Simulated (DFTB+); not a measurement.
# Geometry relaxation of HfNH₂Cl₂F (part 1 of 4)

HfNH₂Cl₂F, computed with GFN2-xTB, R-SCC, dispersion built in (DFTB+ 25.1).

The geometry comes from this level: PBE0-D4/def2-TZVP.

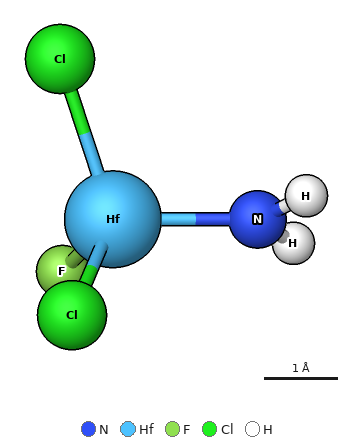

Figure 1. The input geometry (ball-and-stick view, seen at a tilt). Sticks mark near contacts.

### Key numbers

```json
{"quantity": "outcome", "value": "converged"}
{"quantity": "Mermin free energy", "value": "−19.454019 hartree"}
{"quantity": "basis functions", "value": "37"}
{"quantity": "largest force", "value": "0.053 eV/Å"}
{"quantity": "HOMO", "value": "−11.25 eV"}
{"quantity": "LUMO", "value": "−8.43 eV"}
{"quantity": "dipole moment", "value": "4.83 D"}
{"quantity": "hardware", "value": "1 thread of Intel Xeon @ 2.50GHz (Skylake/Cascade Lake), 16 GiB of memory available, shared host"}
{"quantity": "wall time", "value": "0.58 s"}
{"quantity": "peak memory", "value": "0.071 GiB"}
```

### Remarks

Settings noted for this run: optimiser.

### The input (dftb_in.hsd)
```
Geometry = GenFormat {
  <<< "mol.gen"
}

Driver = GeometryOptimisation {
  Optimiser = LBFGS {}
  MaxSteps = 100
  Convergence = {
    GradElem = 0.001
  }
  AppendGeometries = Yes
}

Hamiltonian = xTB {
  Method = "GFN2-xTB"
}

Analysis = {
  PrintForces = Yes
}

Options = {
  WriteResultsTag = Yes
}

ParserOptions = {
  ParserVersion = 14
}
```

### File mol.gen
```
7 C
N Hf F Cl H
   1  1     -0.113400      1.251100      0.058800
   2  2     -0.009300     -0.742300     -0.077000
   3  3     -1.688500     -1.294600     -0.750200
   4  4      0.418100     -1.633100      2.054200
   5  4      1.747700     -1.320700     -1.524900
   6  5      0.623100      1.860600      0.388100
   7  5     -0.916300      1.811100     -0.194600
```

Launch command:
```bash
dftb+ > run.log
```

### Log
```
|  DFTB+ development version (commit: a23bfb2)

Reading input file 'dftb_in.hsd'
Parser version: 14

--------------------------------------------------------------------------------

Processed input in HSD format written to 'dftb_pin.hsd'

Starting initialization...
--------------------------------------------------------------------------------
OpenMP threads:              1
Chosen random seed:          446200368
Current stacksize:           unlimited
Mode:                        Geometry optimisation relaxation
Self consistent charges:     Yes
SCC-tolerance:                 0.100000E-04
Max. scc iterations:                    100
Shell resolved Hubbard:      Yes
Spin polarisation:           No
Nr. of up electrons:            16.000000
Nr. of down electrons:          16.000000
Periodic boundaries:         No
Electronic solver:           Relatively robust
Mixer:                       Broyden mixer
Mixing parameter:                  0.200000
Nr. of chrg. vec. in memory:            100
Max. SCC-cycles:                        100
Max. nr. of geometry steps:             100
tblite library version:      0.3.0
-> parametrization:          GFN2-xTB
-> repulsion:                Yes
-> dispersion:               Yes
-> halogen bonding:          No
-> electrostatics:           Yes
   -> isotropic:             Yes
   -> anisotropic:           Yes
   -> third-order:           Yes
Electronic temperature:              0.950045E-03 H      0.258520E-01 eV
Initial charges:             Set automatically (system chrg:   0.000E+00)
Included shells:             N:  s, p
                            Hf:  d, s, p
                             F:  s, p
                            Cl:  s, p, d
                             H:  s
Extra options:
                             Mulliken analysis
                             Force calculation
Force type                   original

--------------------------------------------------------------------------------

***  Geometry step: 0

 iSCC Total electronic   Diff electronic      SCC error
    1   -0.18802006E+02    0.00000000E+00    0.19545134E+01
    2   -0.19452481E+02   -0.18802006E+02    0.10396998E+01
    3   -0.19480831E+02   -0.65047507E+00    0.83023651E+00
    4   -0.19368926E+02   -0.28349977E-01    0.88809439E+00
    5   -0.19488911E+02    0.11190505E+00    0.44338091E+00
    6   -0.19480091E+02   -0.11998565E+00    0.65286576E+00
    7   -0.19497351E+02    0.88203453E-02    0.16988675E+00
    8   -0.19498783E+02   -0.17260118E-01    0.10435550E+00
    9   -0.19498764E+02   -0.14321809E-02    0.61382611E-01
   10   -0.19498641E+02    0.19414830E-04    0.55385753E-01
   11   -0.19498918E+02    0.12299168E-03    0.49318703E-01
   12   -0.19499250E+02   -0.27689475E-03    0.22038729E-01
   13   -0.19499185E+02   -0.33210828E-03    0.16522622E-01
   14   -0.19499199E+02    0.65016171E-04    0.34375664E-02
   15   -0.19499195E+02   -0.13545587E-04    0.24385903E-02
   16   -0.19499205E+02    0.31785003E-05    0.59027460E-03
   17   -0.19499207E+02   -0.91818745E-05    0.33555748E-03
   18   -0.19499208E+02   -0.20229879E-05    0.13478893E-03
   19   -0.19499207E+02   -0.13016175E-05    0.88488352E-04
   20   -0.19499207E+02    0.41916573E-06    0.53252333E-04
   21   -0.19499207E+02    0.89720860E-07    0.25831087E-05

Total Energy:                      -19.4467478906 H         -529.1729 eV
Extrapolated to 0K:                -19.4467478906 H         -529.1729 eV
Total Mermin free energy:          -19.4467478906 H         -529.1729 eV
Force related energy:              -19.4467478906 H         -529.1729 eV

total energy  -1.9446748E+01 H       energy change -1.9446748E+01 H
gradient norm  2.9164345E-02 H/a0    max. gradient  1.4223096E-02 H/a0
step length    0.0000000E+00 a0      max. step      0.0000000E+00 a0

--------------------------------------------------------------------------------

***  Geometry step: 1

 iSCC Total electronic   Diff electronic      SCC error
    1   -0.19498562E+02    0.00000000E+00    0.11657965E-01
    2   -0.19498534E+02    0.64508284E-03    0.99841432E-02
    3   -0.19498481E+02    0.27927647E-04    0.58125248E-02
    4   -0.19498462E+02    0.53096933E-04    0.43065407E-02
    5   -0.19498408E+02    0.19255648E-04    0.13137770E-02
    6   -0.19498426E+02    0.53982214E-04    0.38749924E-03
    7   -0.19498428E+02   -0.18649930E-04    0.26977996E-03
    8   -0.19498429E+02   -0.18447824E-05    0.16690295E-03
    9   -0.19498427E+02   -0.49304256E-06    0.19803576E-04
   10   -0.19498426E+02    0.19907331E-05    0.71706878E-05

Total Energy:                      -19.4474846309 H         -529.1930 eV
Extrapolated to 0K:                -19.4474846309 H         -529.1930 eV
Total Mermin free energy:          -19.4474846309 H         -529.1930 eV
Force related energy:              -19.4474846309 H         -529.1930 eV

total energy  -1.9447485E+01 H       energy change -7.3674039E-04 H
gradient norm  2.3005676E-02 H/a0    max. gradient  1.3110651E-02 H/a0
step length    2.9164345E-02 a0      max. step      1.4223096E-02 a0

--------------------------------------------------------------------------------

***  Geometry step: 2

 iSCC Total electronic   Diff electronic      SCC error
    1   -0.19499213E+02    0.00000000E+00    0.30327493E-01
    2   -0.19499115E+02   -0.78720970E-03    0.36458602E-01
    3   -0.19499090E+02    0.98474271E-04    0.33766516E-01
    4   -0.19498959E+02    0.25307297E-04    0.18989846E-01
    5   -0.19498843E+02    0.13087016E-03    0.24836667E-02
    6   -0.19498858E+02    0.11601481E-03    0.15795698E-02
    7   -0.19498874E+02   -0.15107429E-04    0.10123831E-02
    8   -0.19498870E+02   -0.16146082E-04    0.41860499E-03
    9   -0.19498864E+02    0.41520592E-05    0.90627286E-04
   10   -0.19498863E+02    0.59560213E-05    0.93528596E-04
   11   -0.19498862E+02    0.14299850E-05    0.23493363E-04
   12   -0.19498861E+02    0.94162394E-06    0.80808659E-05

Total Energy:                      -19.4491826371 H         -529.2392 eV
Extrapolated to 0K:                -19.4491826371 H         -529.2392 eV
Total Mermin free energy:          -19.4491826371 H         -529.2392 eV
Force related energy:              -19.4491826371 H         -529.2392 eV

total energy  -1.9449183E+01 H       energy change -1.6980062E-03 H
gradient norm  2.2883217E-02 H/a0    max. gradient  1.2509875E-02 H/a0
step length    1.1914417E-01 a0      max. step      6.6046389E-02 a0

--------------------------------------------------------------------------------

***  Geometry step: 3

 iSCC Total electronic   Diff electronic      SCC error
    1   -0.19501586E+02    0.00000000E+00    0.11941021E-01
    2   -0.19501531E+02   -0.27247479E-02    0.15107896E-01
    3   -0.19501528E+02    0.54821350E-04    0.14990188E-01
    4   -0.19501510E+02    0.26525427E-05    0.88636221E-02
    5   -0.19501524E+02    0.18449761E-04    0.10316293E-02
    6   -0.19501517E+02   -0.13787108E-04    0.78667512E-03
    7   -0.19501517E+02    0.71784227E-05    0.63154894E-03
    8   -0.19501517E+02   -0.14338976E-06    0.30693657E-03
    9   -0.19501514E+02   -0.46755632E-06    0.68898832E-04
   10   -0.19501513E+02    0.32815962E-05    0.60788817E-04
   11   -0.19501513E+02    0.62760247E-06    0.12395542E-04
   12   -0.19501513E+02    0.32727847E-08    0.36684409E-05

Total Energy:                      -19.4497561536 H         -529.2548 eV
Extrapolated to 0K:                -19.4497561536 H         -529.2548 eV
Total Mermin free energy:          -19.4497561536 H         -529.2548 eV
Force related energy:              -19.4497561536 H         -529.2548 eV

total energy  -1.9449756E+01 H       energy change -5.7351653E-04 H
gradient norm  2.1414246E-02 H/a0    max. gradient  1.1464369E-02 H/a0
step length    6.2406869E-02 a0      max. step      3.6522009E-02 a0

--------------------------------------------------------------------------------

***  Geometry step: 4

 iSCC Total electronic   Diff electronic      SCC error
    1   -0.19506690E+02    0.00000000E+00    0.18951173E-01
    2   -0.19506648E+02   -0.51770609E-02    0.13681292E-01
    3   -0.19506651E+02    0.42201686E-04    0.13310770E-01
    4   -0.19506694E+02   -0.26589904E-05    0.67228444E-02
    5   -0.19506727E+02   -0.43371003E-04    0.17580276E-02
    6   -0.19506723E+02   -0.32890481E-04    0.84395964E-03
    7   -0.19506721E+02    0.39968585E-05    0.50873990E-03
    8   -0.19506716E+02    0.18904331E-05    0.18617980E-03
    9   -0.19506715E+02    0.54165956E-05    0.79086723E-04
   10   -0.19506714E+02    0.81923010E-06    0.10209457E-03
   11   -0.19506714E+02    0.51112120E-06    0.81861060E-05

Total Energy:                      -19.4503488475 H         -529.2709 eV
Extrapolated to 0K:                -19.4503488475 H         -529.2709 eV
Total Mermin free energy:          -19.4503488475 H         -529.2709 eV
Force related energy:              -19.4503488475 H         -529.2709 eV

total energy  -1.9450349E+01 H       energy change -5.9269387E-04 H
gradient norm  1.6055283E-02 H/a0    max. gradient  8.3476387E-03 H/a0
step length    7.2702071E-02 a0      max. step      4.0100363E-02 a0

--------------------------------------------------------------------------------

***  Geometry step: 5

 iSCC Total electronic   Diff electronic      SCC error
    1   -0.19510640E+02    0.00000000E+00    0.19508103E-01
    2   -0.19510620E+02   -0.39259314E-02    0.13575694E-01
    3   -0.19510632E+02    0.20365138E-04    0.12677273E-01
    4   -0.19510685E+02   -0.11703601E-04    0.51923131E-02
    5   -0.19510700E+02   -0.53129249E-04    0.44581480E-02
    6   -0.19510678E+02   -0.15489850E-04    0.56421314E-03
    7   -0.19510676E+02    0.22437113E-04    0.35661143E-03
    8   -0.19510674E+02    0.17468229E-05    0.10836384E-03
    9   -0.19510676E+02    0.17668076E-05    0.31186688E-04
   10   -0.19510676E+02   -0.17219534E-05    0.15576772E-04
   11   -0.19510676E+02   -0.11875170E-06    0.43625570E-05

Total Energy:                      -19.4507185761 H         -529.2810 eV
Extrapolated to 0K:                -19.4507185761 H         -529.2810 eV
Total Mermin free energy:          -19.4507185761 H         -529.2810 eV
Force related energy:              -19.4507185761 H         -529.2810 eV

total energy  -1.9450719E+01 H       energy change -3.6972859E-04 H
gradient norm  1.4155868E-02 H/a0    max. gradient  8.0990380E-03 H/a0
step length    4.7225738E-02 a0      max. step      2.7268271E-02 a0

--------------------------------------------------------------------------------

***  Geometry step: 6

 iSCC Total electronic   Diff electronic      SCC error
    1   -0.19513780E+02    0.00000000E+00    0.22498105E-01
    2   -0.19513766E+02   -0.31040989E-02    0.17982969E-01
    3   -0.19513777E+02    0.14417850E-04    0.14633713E-01
    4   -0.19513787E+02   -0.10719800E-04    0.10548529E-01
    5   -0.19513775E+02   -0.10741993E-04    0.38673176E-02
    6   -0.19513760E+02    0.12603605E-04    0.90376093E-03
    7   -0.19513756E+02    0.14516794E-04    0.33990205E-03
    8   -0.19513758E+02    0.43036518E-05    0.14053091E-03
    9   -0.19513760E+02   -0.20924941E-05    0.66053126E-04
   10   -0.19513761E+02   -0.19887488E-05    0.21787839E-04
   11   -0.19513761E+02   -0.62019228E-06    0.96415233E-05

Total Energy:                      -19.4510301993 H         -529.2895 eV
Extrapolated to 0K:                -19.4510301993 H         -529.2895 eV
Total Mermin free energy:          -19.4510301993 H         -529.2895 eV
Force related energy:              -19.4510301993 H         -529.2895 eV

total energy  -1.9451030E+01 H       energy change -3.1162323E-04 H
gradient norm  1.3200674E-02 H/a0    max. gradient  5.8655392E-03 H/a0
step length    5.1473153E-02 a0      max. step      3.0872071E-02 a0

--------------------------------------------------------------------------------

***  Geometry step: 7

 iSCC Total electronic   Diff electronic      SCC error
    1   -0.19514926E+02    0.00000000E+00    0.17207240E-01
    2   -0.19514916E+02   -0.11651315E-02    0.15643470E-01
    3   -0.19514904E+02    0.96895333E-05    0.10168293E-01
    4   -0.19514886E+02    0.11890705E-04    0.68809528E-02
    5   -0.19514844E+02    0.18717898E-04    0.11130549E-02
    6   -0.19514847E+02    0.41312351E-04    0.13315747E-02
    7   -0.19514842E+02   -0.22390567E-05    0.30427616E-03
    8   -0.19514842E+02    0.47731414E-05    0.23979050E-03
    9   -0.19514845E+02    0.30962042E-06    0.60396059E-04
   10   -0.19514846E+02   -0.32857974E-05    0.98952857E-05

Total Energy:                      -19.4512219556 H         -529.2947 eV
Extrapolated to 0K:                -19.4512219556 H         -529.2947 eV
Total Mermin free energy:          -19.4512219556 H         -529.2947 eV
Force related energy:              -19.4512219556 H         -529.2947 eV

total energy  -1.9451222E+01 H       energy change -1.9175625E-04 H
gradient norm  9.8456420E-03 H/a0    max. gradient  4.7337082E-03 H/a0
step length    4.1925808E-02 a0      max. step      2.3194085E-02 a0

--------------------------------------------------------------------------------

***  Geometry step: 8

 iSCC Total electronic   Diff electronic      SCC error
    1   -0.19514659E+02    0.00000000E+00    0.17162285E-01
    2   -0.19514657E+02    0.18685843E-03    0.10739127E-01
    3   -0.19514633E+02    0.12392137E-05    0.70471461E-02
    4   -0.19514576E+02    0.24103116E-04    0.17775189E-02
    5   -0.19514572E+02    0.57262316E-04    0.53075666E-03
    6   -0.19514573E+02    0.44544535E-05    0.39674426E-03
    7   -0.19514572E+02   -0.92281368E-06    0.16895556E-03
    8   -0.19514573E+02    0.87113797E-06    0.90594179E-04
    9   -0.19514574E+02   -0.14589956E-05    0.32354773E-04
   10   -0.19514575E+02   -0.12996852E-05    0.77445547E-05

Total Energy:                      -19.4513451731 H         -529.2980 eV
Extrapolated to 0K:                -19.4513451731 H         -529.2980 eV
Total Mermin free energy:          -19.4513451731 H         -529.2980 eV
Force related energy:              -19.4513451731 H         -529.2980 eV

total energy  -1.9451345E+01 H       energy change -1.2321755E-04 H
gradient norm  8.5888559E-03 H/a0    max. gradient  3.8160889E-03 H/a0
step length    2.9411737E-02 a0      max. step      1.5603232E-02 a0

--------------------------------------------------------------------------------

***  Geometry step: 9

 iSCC Total electronic   Diff electronic      SCC error
    1   -0.19513947E+02    0.00000000E+00    0.26701406E-01
    2   -0.19513949E+02    0.62824484E-03    0.17623803E-01
    3   -0.19513911E+02   -0.23133002E-05    0.78501638E-02
    4   -0.19513864E+02    0.38279082E-04    0.25423376E-02
    5   -0.19513847E+02    0.46293923E-04    0.65480094E-03
    6   -0.19513843E+02    0.17753388E-04    0.28478046E-03
    7   -0.19513844E+02    0.35263848E-05    0.23003841E-03
    8   -0.19513847E+02   -0.81386328E-06    0.59310932E-04
    9   -0.19513849E+02   -0.36191085E-05    0.22491987E-04
   10   -0.19513849E+02   -0.11726765E-05    0.34055955E-05

Total Energy:                      -19.4514981156 H         -529.3022 eV
Extrapolated to 0K:                -19.4514981156 H         -529.3022 eV
Total Mermin free energy:          -19.4514981156 H         -529.3022 eV
Force related energy:              -19.4514981156 H         -529.3022 eV

total energy  -1.9451498E+01 H       energy change -1.5294246E-04 H
gradient norm  1.1009424E-02 H/a0    max. gradient  8.2256867E-03 H/a0
step length    3.9800520E-02 a0      max. step      1.7926590E-02 a0

--------------------------------------------------------------------------------

***  Geometry step: 10

 iSCC Total electronic   Diff electronic      SCC error
    1   -0.19512887E+02    0.00000000E+00    0.52195971E-01
    2   -0.19512892E+02    0.96191541E-03    0.37205282E-01
    3   -0.19512815E+02   -0.49061672E-05    0.11112820E-01
    4   -0.19512759E+02    0.77284368E-04    0.29167789E-02
    5   -0.19512741E+02    0.55380261E-04    0.92451476E-03
    6   -0.19512741E+02    0.18323691E-04    0.75636779E-03
    7   -0.19512740E+02   -0.10468855E-06    0.33337936E-03
    8   -0.19512740E+02    0.42105257E-06    0.21432156E-03
    9   -0.19512746E+02    0.67187525E-07    0.61936014E-04
   10   -0.19512747E+02   -0.59261650E-05    0.16292672E-04
   11   -0.19512747E+02   -0.37162584E-06    0.50347120E-05

Total Energy:                      -19.4517532733 H         -529.3091 eV
Extrapolated to 0K:                -19.4517532733 H         -529.3091 eV
Total Mermin free energy:          -19.4517532733 H         -529.3091 eV
Force related energy:              -19.4517532733 H         -529.3091 eV

total energy  -1.9451753E+01 H       energy change -2.5515775E-04 H
gradient norm  1.5158099E-02 H/a0    max. gradient  1.1403087E-02 H/a0
step length    7.8039011E-02 a0      max. step      3.0235710E-02 a0

--------------------------------------------------------------------------------

***  Geometry step: 11

 iSCC Total electronic   Diff electronic      SCC error
    1   -0.19511866E+02    0.00000000E+00    0.71220063E-01
    2   -0.19511872E+02    0.88057723E-03    0.54205982E-01
    3   -0.19511768E+02   -0.57440569E-05    0.15734124E-01
    4   -0.19511730E+02    0.10419506E-03    0.33541162E-02
    5   -0.19511733E+02    0.37667245E-04    0.15221819E-02
    6   -0.19511727E+02   -0.27293751E-05    0.82299585E-03
    7   -0.19511727E+02    0.60555096E-05    0.60688086E-03
    8   -0.19511732E+02    0.27030127E-06    0.20975152E-03
    9   -0.19511739E+02   -0.51211287E-05    0.74702523E-04
   10   -0.19511739E+02   -0.73344661E-05    0.31961326E-04
   11   -0.19511740E+02   -0.35716083E-06    0.61616021E-05
```
